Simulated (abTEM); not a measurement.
# High-resolution microscope picture of YRh along [001]

YRh (space group Pm3̄m, No. 221), with a = 3.436 Å. Simulated picture (abTEM, multislice) for a parallel beam of 300 keV electrons through 21 Å of crystal, with a spherical aberration of −15 µm and a 35 mrad aperture. Underfocus counts as positive. On the right, the intensity at the marked columns in five pictures at separate settings of the focus.

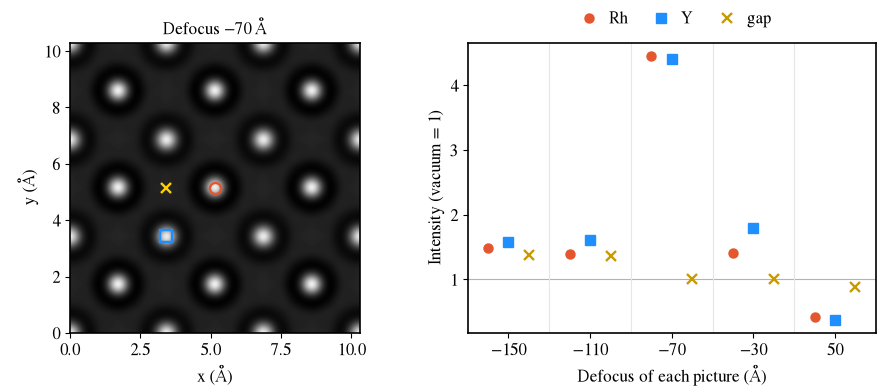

The Y column is dark at a defocus of 50 Å (0.38 of the vacuum level) and bright at −70 Å (4.41). So a spot's brightness alone doesn't tell whether an atom sits there. In the picture shown, the darkest of these places is the gap between the columns (1.01) and the brightest the Rh column (4.46). The run says nothing on whether this crystal structure is the stable one.

The run (abTEM, HRTEM image, YRh) took 7 s on 1 thread of Intel Xeon at 2.80GHz (Skylake/Cascade Lake), shared host.
